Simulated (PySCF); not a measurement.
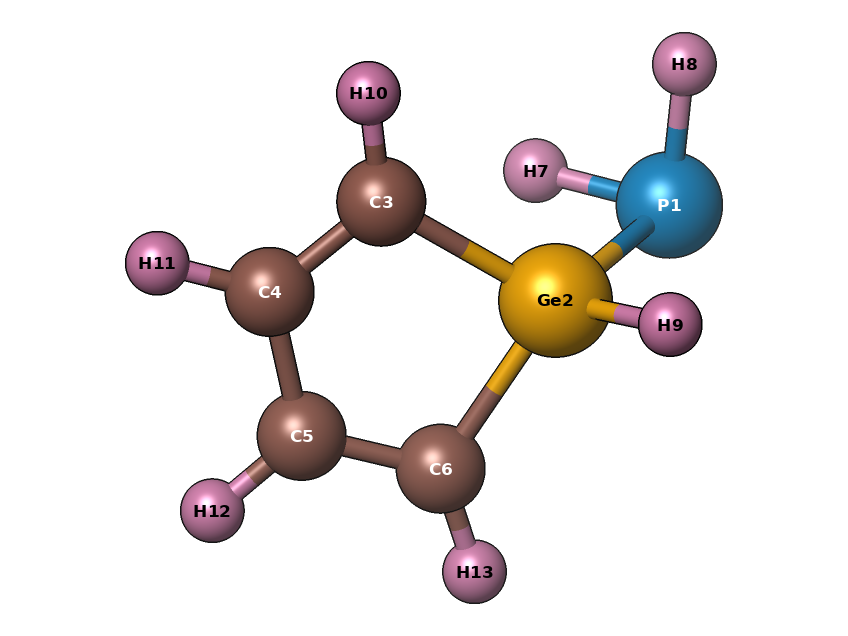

The computed structure is the end point of a PBE0-D3(BJ)/def2-SVP optimisation. No frequency run is at hand to confirm it as a minimum. Method: delta-SCF UKS SCAN, pcX-2 on the ionised atom, pcseg-1 elsewhere, spin-free X2C (PySCF 2.14.0).

Give the core-electron binding energies (to vacuum; p and d levels without spin–orbit splitting) of P1 1s, P1 2p, C3 1s, C4 1s.

```csv
atom,level,binding energy (eV)
P1,1s,2149.7
P1,2p,136.5
C3,1s,289.5
C4,1s,290.3
```

The PySCF run behind this (13 atoms in its input) took 66 s of wall time on one thread of Arm Neoverse N1, with a peak memory of 0.58 GiB. The host was shared with other jobs.
